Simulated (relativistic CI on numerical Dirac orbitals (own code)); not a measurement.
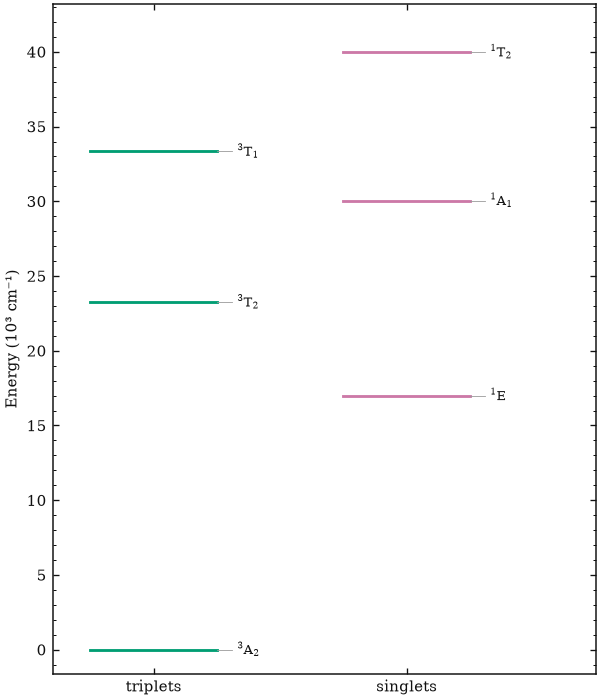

Terms of d⁸ with B = 1,040 and C = 4,470 cm⁻¹ in a field of Oh symmetry with 10Dq = 23,250 cm⁻¹. Parametric ligand-field model of a d shell (Racah B and C, crystal field, no spin-orbit coupling), computed by exact diagonalisation.

Question: Give the ground term and the d–d bands.

Answer: The ground term is ³A₂, with 2.0 electrons in the e pair. Lowest spin-allowed bands: ³T₂ at 23,200 cm⁻¹ and ³T₁ at 33,300 cm⁻¹. Lowest spin-forbidden terms: ¹E at 17,000 cm⁻¹ and ¹A₁ at 30,000 cm⁻¹.
